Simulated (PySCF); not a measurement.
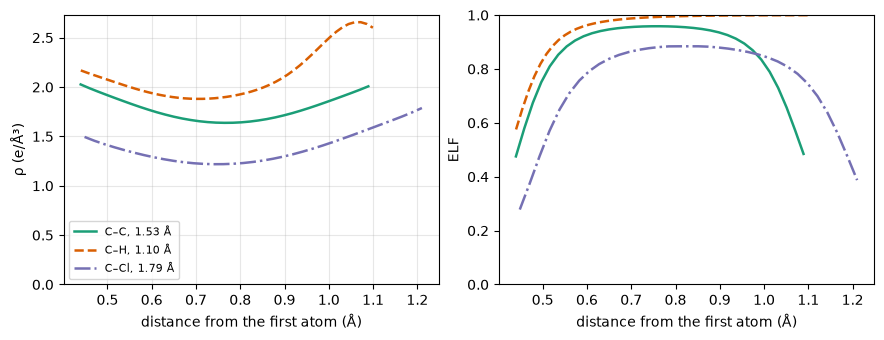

Figure 1: C5H11Cl (SMILES CC(C)(C)CCl). Electron density and electron localisation function along straight lines between neighbouring atoms. The curves leave out the atomic cores.

Geometry: PBE0-D3(BJ)/def2-SVP.

Theory: PySCF 2.14.0, PBE0/pcSseg-1, SCF density, gas phase, non-relativistic.

```xyz
17

C    -0.4412   -1.2004    0.8802
C    -0.0105   -0.0281   -0.0067
C    -1.1781    0.4074   -0.8921
C     1.1800   -0.4439   -0.8709
C     0.3904    1.1055    0.9404
Cl    0.9433    2.5917    0.1037
H    -0.7483   -2.0574    0.2613
H     0.3810   -1.5357    1.5325
H    -1.2944   -0.9280    1.5221
H    -0.8994    1.2728   -1.5108
H    -1.4821   -0.4122   -1.5613
H    -2.0532    0.6907   -0.2854
H     1.5286    0.3956   -1.4896
H     0.9001   -1.2729   -1.5391
H     2.0244   -0.7815   -0.2486
H    -0.4592    1.4041    1.5712
H     1.2182    0.7925    1.5928
```

> What can be read from the curves?

C–C (1.53 Å): ρ is about 1.6 e/Å³ halfway; the ELF peaks at about 0.95 between the atoms, as expected for a covalent bond.
C–H (1.10 Å): ρ at the midpoint is about 2 e/Å³; the ELF climbs to about 1 towards the hydrogen, as it does in any bond to H; an ordinary covalent bond to hydrogen.
C–Cl (1.79 Å): the density is about 1.3 e/Å³ at the midpoint; the ELF peaks at about 0.90 between the atoms, as expected for a covalent bond.

The PBE0/pcSseg-1 NMR shielding run behind this (17 atoms in its input) needed 24 s of wall time on one thread of Arm Neoverse V1, with a peak memory of 0.87 GiB. The host was shared, so the time is rough.
